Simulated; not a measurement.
## Ge2H4ClF3: molecular dynamics (part 1 of 4)

- system: Ge2H4ClF3
- method: RKS PBE/def2-SVP

It belongs to a series of runs on one base structure; here: dynamics from the highest image of the converged band. Figures and captions count atoms from 1; the log counts them from 0 in places.

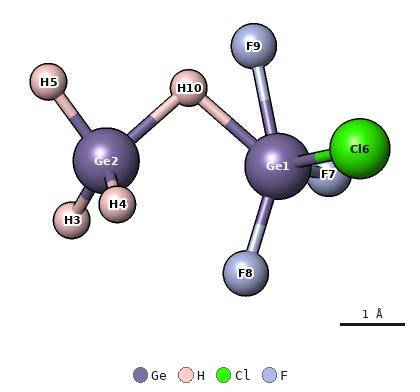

Figure 1. The starting structure (ball-and-stick view, seen at a tilt; atoms are numbered from 1 in the order of the input). Sticks mark near contacts. Bond lengths as drawn: Cl–Ge 2.14 Å, F–Ge 1.74 to 1.97 Å and Ge–H 1.54 to 1.88 Å.

Input file
```yaml
crystal:
  periodic: [false, false, false]
  atoms:
    - { symbol: Ge, position_ang: [0.279174, 0.335451, 0.035023] }
    - { symbol: Ge, position_ang: [0.036417, 0.001955, 2.786187] }
    - { symbol: H, position_ang: [-1.486123, -0.200439, 2.899202] }
    - { symbol: H, position_ang: [0.830954, -1.318237, 2.7981] }
    - { symbol: H, position_ang: [0.551446, 0.937289, 3.919055] }
    - { symbol: Cl, position_ang: [2.14598, -0.317726, -0.785607] }
    - { symbol: F, position_ang: [-0.791782, 1.102833, -1.097649] }
    - { symbol: F, position_ang: [-0.638513, -1.166728, 0.248288] }
    - { symbol: F, position_ang: [0.887682, 2.09768, 0.663377] }
    - { symbol: H, position_ang: [0.544966, 1.316622, 1.614323] }
basis:
  gaussian: { orbitals: def2-SVP }
hamiltonian:
  xc: pbe
md:
  timestep: 0.5
  n_steps: 200
  ensemble: nve
  temperature: 300.0
  initial_velocities: maxwell_boltzmann
  seed: 7999
```

Launch command:
```bash
dft run input.yaml --threads 4 --pin off --max-ram 5120MiB --backend cpu --events-out ev --progress --plain --runs-dir out
```

Output
```
Engine: dft, aarch64-unknown-linux-gnu
Functional definition: PBE
  parameter kappa = 0.804
  parameter beta = 0.06672455060314922
  exchange = pbe_x(kappa = kappa, mu = beta*pi^2/3)
  correlation = pbe_c(beta = beta)
1573 factors; their error is unknown
mean field evaluation 1: about -133716.5263 eV, gradient 6.1e1 eV
mean field evaluation 2: about -133685.9688 eV, gradient 1.5e2 eV
mean field evaluation 4: about -133721.8932 eV, gradient 1.0e1 eV
mean field evaluation 8: about -133722.0821 eV, gradient 1.4e-1 eV
mean field evaluation 16: about -133721.9779 eV, gradient 6.7e-4 eV
mean field -133721.97791323 eV, -4914.1920482991 hartree, gradient 2.7e-5 eV, S^2 0.000000; 0 other end points of the search recorded, 0 dependent functions left out
the calculation of the forces begins
reference -133721.97795035 eV, -4914.1920496633 hartree; 56, 56 occupied and 88, 88 virtual orbitals, 1573 factors
md step     0: t =     0.00 fs  T =   300.0 K  F+E_penalty+E_count = -133721.97791323 eV  E_kin = 0.310224 eV  conserved = -133721.66768923 eV  (29 SCF iters)
these checks for a lower state are left out or cut short: starts, cluster_reference, orbital_swaps, neighbouring_geometries, increment
1573 factors; their error is unknown
mean field -133721.97342106 eV, -4914.1918832148 hartree, gradient 6.5e-6 eV, S^2 0.000000; 0 other end points of the search recorded, 0 dependent functions left out
the calculation of the forces begins
reference -133721.97345818 eV, -4914.1918845789 hartree; 56, 56 occupied and 88, 88 virtual orbitals, 1573 factors
md step     1: t =     0.50 fs  T =   295.7 K  F+E_penalty+E_count = -133721.97342106 eV  E_kin = 0.305734 eV  conserved = -133721.66768667 eV  (31 SCF iters)
[... from here on the SCF iterations and repeated set-up lines of each step are left out, up to the last step ...]
md step     2: t =     1.00 fs  T =   283.1 K  F+E_penalty+E_count = -133721.96033052 eV  E_kin = 0.292738 eV  conserved = -133721.66759239 eV  (31 SCF iters)
md step     3: t =     1.50 fs  T =   263.9 K  F+E_penalty+E_count = -133721.94028681 eV  E_kin = 0.272878 eV  conserved = -133721.66740840 eV  (31 SCF iters)
md step     4: t =     2.00 fs  T =   240.9 K  F+E_penalty+E_count = -133721.91629558 eV  E_kin = 0.249132 eV  conserved = -133721.66716380 eV  (31 SCF iters)
md step     5: t =     2.50 fs  T =   217.9 K  F+E_penalty+E_count = -133721.89226899 eV  E_kin = 0.225359 eV  conserved = -133721.66691019 eV  (31 SCF iters)
md step     6: t =     3.00 fs  T =   198.7 K  F+E_penalty+E_count = -133721.87221537 eV  E_kin = 0.205505 eV  conserved = -133721.66671073 eV  (31 SCF iters)
md step     7: t =     3.50 fs  T =   186.3 K  F+E_penalty+E_count = -133721.85925956 eV  E_kin = 0.192639 eV  conserved = -133721.66662027 eV  (31 SCF iters)
md step     8: t =     4.00 fs  T =   182.0 K  F+E_penalty+E_count = -133721.85481823 eV  E_kin = 0.188157 eV  conserved = -133721.66666132 eV  (31 SCF iters)
md step     9: t =     4.50 fs  T =   185.1 K  F+E_penalty+E_count = -133721.85825900 eV  E_kin = 0.191444 eV  conserved = -133721.66681519 eV  (32 SCF iters)
md step    10: t =     5.00 fs  T =   193.6 K  F+E_penalty+E_count = -133721.86717783 eV  E_kin = 0.200147 eV  conserved = -133721.66703065 eV  (32 SCF iters)
md step    11: t =     5.50 fs  T =   204.0 K  F+E_penalty+E_count = -133721.87816737 eV  E_kin = 0.210920 eV  conserved = -133721.66724703 eV  (31 SCF iters)
md step    12: t =     6.00 fs  T =   213.1 K  F+E_penalty+E_count = -133721.88775429 eV  E_kin = 0.220341 eV  conserved = -133721.66741376 eV  (31 SCF iters)
md step    13: t =     6.50 fs  T =   218.2 K  F+E_penalty+E_count = -133721.89318567 eV  E_kin = 0.225682 eV  conserved = -133721.66750356 eV  (31 SCF iters)
md step    14: t =     7.00 fs  T =   217.9 K  F+E_penalty+E_count = -133721.89286957 eV  E_kin = 0.225356 eV  conserved = -133721.66751387 eV  (31 SCF iters)
md step    15: t =     7.50 fs  T =   211.8 K  F+E_penalty+E_count = -133721.88645089 eV  E_kin = 0.218992 eV  conserved = -133721.66745857 eV  (31 SCF iters)
md step    16: t =     8.00 fs  T =   200.4 K  F+E_penalty+E_count = -133721.87462669 eV  E_kin = 0.207268 eV  conserved = -133721.66735904 eV  (31 SCF iters)
md step    17: t =     8.50 fs  T =   185.3 K  F+E_penalty+E_count = -133721.85883382 eV  E_kin = 0.191598 eV  conserved = -133721.66723587 eV  (31 SCF iters)
md step    18: t =     9.00 fs  T =   168.1 K  F+E_penalty+E_count = -133721.84092380 eV  E_kin = 0.173815 eV  conserved = -133721.66710876 eV  (30 SCF iters)
md step    19: t =     9.50 fs  T =   150.7 K  F+E_penalty+E_count = -133721.82287110 eV  E_kin = 0.155883 eV  conserved = -133721.66698845 eV  (31 SCF iters)
md step    20: t =    10.00 fs  T =   135.1 K  F+E_penalty+E_count = -133721.80655971 eV  E_kin = 0.139674 eV  conserved = -133721.66688582 eV  (32 SCF iters)
md step    21: t =    10.50 fs  T =   122.6 K  F+E_penalty+E_count = -133721.79361329 eV  E_kin = 0.126806 eV  conserved = -133721.66680758 eV  (31 SCF iters)
md step    22: t =    11.00 fs  T =   114.6 K  F+E_penalty+E_count = -133721.78527560 eV  E_kin = 0.118516 eV  conserved = -133721.66675938 eV  (31 SCF iters)
md step    23: t =    11.50 fs  T =   111.8 K  F+E_penalty+E_count = -133721.78231684 eV  E_kin = 0.115572 eV  conserved = -133721.66674509 eV  (31 SCF iters)
md step    24: t =    12.00 fs  T =   114.3 K  F+E_penalty+E_count = -133721.78496559 eV  E_kin = 0.118198 eV  conserved = -133721.66676743 eV  (31 SCF iters)
md step    25: t =    12.50 fs  T =   121.9 K  F+E_penalty+E_count = -133721.79286644 eV  E_kin = 0.126039 eV  conserved = -133721.66682704 eV  (31 SCF iters)
md step    26: t =    13.00 fs  T =   133.6 K  F+E_penalty+E_count = -133721.80507348 eV  E_kin = 0.138152 eV  conserved = -133721.66692150 eV  (31 SCF iters)
md step    27: t =    13.50 fs  T =   148.0 K  F+E_penalty+E_count = -133721.82009303 eV  E_kin = 0.153048 eV  conserved = -133721.66704549 eV  (31 SCF iters)
md step    28: t =    14.00 fs  T =   163.2 K  F+E_penalty+E_count = -133721.83598325 eV  E_kin = 0.168796 eV  conserved = -133721.66718738 eV  (31 SCF iters)
md step    29: t =    14.50 fs  T =   177.2 K  F+E_penalty+E_count = -133721.85053337 eV  E_kin = 0.183199 eV  conserved = -133721.66733419 eV  (31 SCF iters)
md step    30: t =    15.00 fs  T =   187.6 K  F+E_penalty+E_count = -133721.86150794 eV  E_kin = 0.194043 eV  conserved = -133721.66746467 eV  (31 SCF iters)
md step    31: t =    15.50 fs  T =   192.8 K  F+E_penalty+E_count = -133721.86697465 eV  E_kin = 0.199420 eV  conserved = -133721.66755433 eV  (31 SCF iters)
md step    32: t =    16.00 fs  T =   191.6 K  F+E_penalty+E_count = -133721.86567892 eV  E_kin = 0.198100 eV  conserved = -133721.66757861 eV  (31 SCF iters)
md step    33: t =    16.50 fs  T =   183.6 K  F+E_penalty+E_count = -133721.85741356 eV  E_kin = 0.189893 eV  conserved = -133721.66752012 eV  (31 SCF iters)
md step    34: t =    17.00 fs  T =   170.1 K  F+E_penalty+E_count = -133721.84328121 eV  E_kin = 0.175907 eV  conserved = -133721.66737421 eV  (32 SCF iters)
md step    35: t =    17.50 fs  T =   153.3 K  F+E_penalty+E_count = -133721.82573007 eV  E_kin = 0.158571 eV  conserved = -133721.66715898 eV  (32 SCF iters)
md step    36: t =    18.00 fs  T =   136.7 K  F+E_penalty+E_count = -133721.80824224 eV  E_kin = 0.141323 eV  conserved = -133721.66691952 eV  (32 SCF iters)
md step    37: t =    18.50 fs  T =   123.7 K  F+E_penalty+E_count = -133721.79463842 eV  E_kin = 0.127925 eV  conserved = -133721.66671376 eV  (32 SCF iters)
md step    38: t =    19.00 fs  T =   117.5 K  F+E_penalty+E_count = -133721.78815201 eV  E_kin = 0.121550 eV  conserved = -133721.66660183 eV  (30 SCF iters)
md step    39: t =    19.50 fs  T =   119.8 K  F+E_penalty+E_count = -133721.79053130 eV  E_kin = 0.123914 eV  conserved = -133721.66661771 eV  (32 SCF iters)
md step    40: t =    20.00 fs  T =   130.3 K  F+E_penalty+E_count = -133721.80152810 eV  E_kin = 0.134772 eV  conserved = -133721.66675606 eV  (32 SCF iters)
md step    41: t =    20.50 fs  T =   147.0 K  F+E_penalty+E_count = -133721.81897680 eV  E_kin = 0.152002 eV  conserved = -133721.66697494 eV  (31 SCF iters)
md step    42: t =    21.00 fs  T =   166.5 K  F+E_penalty+E_count = -133721.83942610 eV  E_kin = 0.172213 eV  conserved = -133721.66721346 eV  (31 SCF iters)
md step    43: t =    21.50 fs  T =   185.3 K  F+E_penalty+E_count = -133721.85906075 eV  E_kin = 0.191645 eV  conserved = -133721.66741614 eV  (30 SCF iters)
md step    44: t =    22.00 fs  T =   200.2 K  F+E_penalty+E_count = -133721.87456945 eV  E_kin = 0.207023 eV  conserved = -133721.66754685 eV  (31 SCF iters)
md step    45: t =    22.50 fs  T =   209.0 K  F+E_penalty+E_count = -133721.88372128 eV  E_kin = 0.216126 eV  conserved = -133721.66759494 eV  (31 SCF iters)
md step    46: t =    23.00 fs  T =   210.8 K  F+E_penalty+E_count = -133721.88556635 eV  E_kin = 0.217998 eV  conserved = -133721.66756796 eV  (31 SCF iters)
md step    47: t =    23.50 fs  T =   205.8 K  F+E_penalty+E_count = -133721.88033748 eV  E_kin = 0.212852 eV  conserved = -133721.66748583 eV  (31 SCF iters)
md step    48: t =    24.00 fs  T =   195.2 K  F+E_penalty+E_count = -133721.86917204 eV  E_kin = 0.201802 eV  conserved = -133721.66736974 eV  (31 SCF iters)
md step    49: t =    24.50 fs  T =   180.4 K  F+E_penalty+E_count = -133721.85378769 eV  E_kin = 0.186548 eV  conserved = -133721.66723984 eV  (31 SCF iters)
md step    50: t =    25.00 fs  T =   163.5 K  F+E_penalty+E_count = -133721.83617803 eV  E_kin = 0.169069 eV  conserved = -133721.66710885 eV  (31 SCF iters)
md step    51: t =    25.50 fs  T =   146.4 K  F+E_penalty+E_count = -133721.81837908 eV  E_kin = 0.151390 eV  conserved = -133721.66698888 eV  (31 SCF iters)
md step    52: t =    26.00 fs  T =   130.9 K  F+E_penalty+E_count = -133721.80228418 eV  E_kin = 0.135397 eV  conserved = -133721.66688686 eV  (31 SCF iters)
md step    53: t =    26.50 fs  T =   118.7 K  F+E_penalty+E_count = -133721.78951502 eV  E_kin = 0.122706 eV  conserved = -133721.66680892 eV  (31 SCF iters)
md step    54: t =    27.00 fs  T =   110.8 K  F+E_penalty+E_count = -133721.78131754 eV  E_kin = 0.114557 eV  conserved = -133721.66676026 eV  (32 SCF iters)
md step    55: t =    27.50 fs  T =   108.0 K  F+E_penalty+E_count = -133721.77847589 eV  E_kin = 0.111731 eV  conserved = -133721.66674453 eV  (31 SCF iters)
md step    56: t =    28.00 fs  T =   110.7 K  F+E_penalty+E_count = -133721.78124441 eV  E_kin = 0.114479 eV  conserved = -133721.66676542 eV  (31 SCF iters)
md step    57: t =    28.50 fs  T =   118.4 K  F+E_penalty+E_count = -133721.78929778 eV  E_kin = 0.122473 eV  conserved = -133721.66682457 eV  (31 SCF iters)
md step    58: t =    29.00 fs  T =   130.4 K  F+E_penalty+E_count = -133721.80171412 eV  E_kin = 0.134795 eV  conserved = -133721.66691896 eV  (30 SCF iters)
md step    59: t =    29.50 fs  T =   145.0 K  F+E_penalty+E_count = -133721.81701492 eV  E_kin = 0.149970 eV  conserved = -133721.66704533 eV  (32 SCF iters)
md step    60: t =    30.00 fs  T =   160.6 K  F+E_penalty+E_count = -133721.83325713 eV  E_kin = 0.166066 eV  conserved = -133721.66719114 eV  (31 SCF iters)
md step    61: t =    30.50 fs  T =   174.9 K  F+E_penalty+E_count = -133721.84822285 eV  E_kin = 0.180881 eV  conserved = -133721.66734193 eV  (31 SCF iters)
md step    62: t =    31.00 fs  T =   185.9 K  F+E_penalty+E_count = -133721.85968269 eV  E_kin = 0.192209 eV  conserved = -133721.66747397 eV  (30 SCF iters)
md step    63: t =    31.50 fs  T =   191.7 K  F+E_penalty+E_count = -133721.86575566 eV  E_kin = 0.198193 eV  conserved = -133721.66756217 eV  (30 SCF iters)
md step    64: t =    32.00 fs  T =   191.2 K  F+E_penalty+E_count = -133721.86530971 eV  E_kin = 0.197729 eV  conserved = -133721.66758030 eV  (30 SCF iters)
md step    65: t =    32.50 fs  T =   184.5 K  F+E_penalty+E_count = -133721.85834682 eV  E_kin = 0.190835 eV  conserved = -133721.66751205 eV  (30 SCF iters)
md step    66: t =    33.00 fs  T =   173.0 K  F+E_penalty+E_count = -133721.84623940 eV  E_kin = 0.178882 eV  conserved = -133721.66735704 eV  (30 SCF iters)
md step    67: t =    33.50 fs  T =   159.1 K  F+E_penalty+E_count = -133721.83168947 eV  E_kin = 0.164548 eV  conserved = -133721.66714196 eV  (30 SCF iters)
md step    68: t =    34.00 fs  T =   146.4 K  F+E_penalty+E_count = -133721.81829243 eV  E_kin = 0.151375 eV  conserved = -133721.66691694 eV  (30 SCF iters)
md step    69: t =    34.50 fs  T =   138.3 K  F+E_penalty+E_count = -133721.80974019 eV  E_kin = 0.142995 eV  conserved = -133721.66674505 eV  (30 SCF iters)
md step    70: t =    35.00 fs  T =   137.5 K  F+E_penalty+E_count = -133721.80885751 eV  E_kin = 0.142181 eV  conserved = -133721.66667617 eV  (30 SCF iters)
md step    71: t =    35.50 fs  T =   145.2 K  F+E_penalty+E_count = -133721.81683141 eV  E_kin = 0.150101 eV  conserved = -133721.66672991 eV  (30 SCF iters)
md step    72: t =    36.00 fs  T =   160.6 K  F+E_penalty+E_count = -133721.83293623 eV  E_kin = 0.166057 eV  conserved = -133721.66687968 eV  (30 SCF iters)
md step    73: t =    36.50 fs  T =   181.6 K  F+E_penalty+E_count = -133721.85489745 eV  E_kin = 0.187824 eV  conserved = -133721.66707328 eV  (30 SCF iters)
md step    74: t =    37.00 fs  T =   205.4 K  F+E_penalty+E_count = -133721.87968845 eV  E_kin = 0.212437 eV  conserved = -133721.66725172 eV  (28 SCF iters)
md step    75: t =    37.50 fs  T =   229.2 K  F+E_penalty+E_count = -133721.90442277 eV  E_kin = 0.237046 eV  conserved = -133721.66737636 eV  (28 SCF iters)
md step    76: t =    38.00 fs  T =   251.0 K  F+E_penalty+E_count = -133721.92698185 eV  E_kin = 0.259548 eV  conserved = -133721.66743404 eV  (28 SCF iters)
md step    77: t =    38.50 fs  T =   269.6 K  F+E_penalty+E_count = -133721.94623881 eV  E_kin = 0.278800 eV  conserved = -133721.66743843 eV  (28 SCF iters)
md step    78: t =    39.00 fs  T =   284.8 K  F+E_penalty+E_count = -133721.96190822 eV  E_kin = 0.294496 eV  conserved = -133721.66741241 eV  (30 SCF iters)
md step    79: t =    39.50 fs  T =   296.7 K  F+E_penalty+E_count = -133721.97422034 eV  E_kin = 0.306842 eV  conserved = -133721.66737877 eV  (30 SCF iters)
md step    80: t =    40.00 fs  T =   305.8 K  F+E_penalty+E_count = -133721.98359629 eV  E_kin = 0.316247 eV  conserved = -133721.66734909 eV  (31 SCF iters)
md step    81: t =    40.50 fs  T =   312.5 K  F+E_penalty+E_count = -133721.99046016 eV  E_kin = 0.323134 eV  conserved = -133721.66732653 eV  (31 SCF iters)
md step    82: t =    41.00 fs  T =   317.1 K  F+E_penalty+E_count = -133721.99519937 eV  E_kin = 0.327896 eV  conserved = -133721.66730324 eV  (31 SCF iters)
md step    83: t =    41.50 fs  T =   320.1 K  F+E_penalty+E_count = -133721.99824965 eV  E_kin = 0.330979 eV  conserved = -133721.66727064 eV  (31 SCF iters)
md step    84: t =    42.00 fs  T =   322.0 K  F+E_penalty+E_count = -133722.00021231 eV  E_kin = 0.332990 eV  conserved = -133721.66722181 eV  (31 SCF iters)
md step    85: t =    42.50 fs  T =   323.8 K  F+E_penalty+E_count = -133722.00194535 eV  E_kin = 0.334789 eV  conserved = -133721.66715617 eV  (31 SCF iters)
md step    86: t =    43.00 fs  T =   326.4 K  F+E_penalty+E_count = -133722.00457253 eV  E_kin = 0.337494 eV  conserved = -133721.66707865 eV  (31 SCF iters)
md step    87: t =    43.50 fs  T =   331.1 K  F+E_penalty+E_count = -133722.00939629 eV  E_kin = 0.342397 eV  conserved = -133721.66699951 eV  (32 SCF iters)
md step    88: t =    44.00 fs  T =   339.2 K  F+E_penalty+E_count = -133722.01771935 eV  E_kin = 0.350784 eV  conserved = -133721.66693515 eV  (31 SCF iters)
md step    89: t =    44.50 fs  T =   351.7 K  F+E_penalty+E_count = -133722.03059447 eV  E_kin = 0.363690 eV  conserved = -133721.66690429 eV  (31 SCF iters)
md step    90: t =    45.00 fs  T =   369.0 K  F+E_penalty+E_count = -133722.04854740 eV  E_kin = 0.381626 eV  conserved = -133721.66692155 eV  (31 SCF iters)
md step    91: t =    45.50 fs  T =   391.0 K  F+E_penalty+E_count = -133722.07134003 eV  E_kin = 0.404343 eV  conserved = -133721.66699661 eV  (31 SCF iters)
md step    92: t =    46.00 fs  T =   416.5 K  F+E_penalty+E_count = -133722.09783450 eV  E_kin = 0.430704 eV  conserved = -133721.66713041 eV  (32 SCF iters)
md step    93: t =    46.50 fs  T =   443.6 K  F+E_penalty+E_count = -133722.12602193 eV  E_kin = 0.458715 eV  conserved = -133721.66730688 eV  (31 SCF iters)
md step    94: t =    47.00 fs  T =   469.8 K  F+E_penalty+E_count = -133722.15327177 eV  E_kin = 0.485776 eV  conserved = -133721.66749601 eV  (30 SCF iters)
md step    95: t =    47.50 fs  T =   492.4 K  F+E_penalty+E_count = -133722.17679137 eV  E_kin = 0.509130 eV  conserved = -133721.66766146 eV  (30 SCF iters)
md step    96: t =    48.00 fs  T =   509.1 K  F+E_penalty+E_count = -133722.19421574 eV  E_kin = 0.526454 eV  conserved = -133721.66776207 eV  (30 SCF iters)
md step    97: t =    48.50 fs  T =   518.8 K  F+E_penalty+E_count = -133722.20421398 eV  E_kin = 0.536445 eV  conserved = -133721.66776927 eV  (31 SCF iters)
md step    98: t =    49.00 fs  T =   521.5 K  F+E_penalty+E_count = -133722.20691092 eV  E_kin = 0.539235 eV  conserved = -133721.66767613 eV  (28 SCF iters)
md step    99: t =    49.50 fs  T =   518.8 K  F+E_penalty+E_count = -133722.20396814 eV  E_kin = 0.536462 eV  conserved = -133721.66750575 eV  (31 SCF iters)
md step   100: t =    50.00 fs  T =   513.4 K  F+E_penalty+E_count = -133722.19823518 eV  E_kin = 0.530935 eV  conserved = -133721.66730006 eV  (29 SCF iters)
md step   101: t =    50.50 fs  T =   508.6 K  F+E_penalty+E_count = -133722.19307435 eV  E_kin = 0.525963 eV  conserved = -133721.66711101 eV  (28 SCF iters)
md step   102: t =    51.00 fs  T =   507.3 K  F+E_penalty+E_count = -133722.19156164 eV  E_kin = 0.524581 eV  conserved = -133721.66698037 eV  (28 SCF iters)
md step   103: t =    51.50 fs  T =   511.5 K  F+E_penalty+E_count = -133722.19583368 eV  E_kin = 0.528904 eV  conserved = -133721.66692925 eV  (28 SCF iters)
md step   104: t =    52.00 fs  T =   522.0 K  F+E_penalty+E_count = -133722.20673683 eV  E_kin = 0.539776 eV  conserved = -133721.66696071 eV  (28 SCF iters)
md step   105: t =    52.50 fs  T =   538.4 K  F+E_penalty+E_count = -133722.22376805 eV  E_kin = 0.556705 eV  conserved = -133721.66706306 eV  (28 SCF iters)
md step   106: t =    53.00 fs  T =   559.0 K  F+E_penalty+E_count = -133722.24523136 eV  E_kin = 0.578011 eV  conserved = -133721.66722028 eV  (28 SCF iters)
md step   107: t =    53.50 fs  T =   581.3 K  F+E_penalty+E_count = -133722.26852179 eV  E_kin = 0.601115 eV  conserved = -133721.66740649 eV  (28 SCF iters)
md step   108: t =    54.00 fs  T =   602.4 K  F+E_penalty+E_count = -133722.29054712 eV  E_kin = 0.622959 eV  conserved = -133721.66758783 eV  (28 SCF iters)
```

The PBE/def2-SVP dynamics run behind this (10 atoms in its input) took 5.8 min of wall time on 4 threads of Arm Neoverse V1, with a peak memory of 0.26 GiB. The host was shared, so the time is rough. The program was a development build.
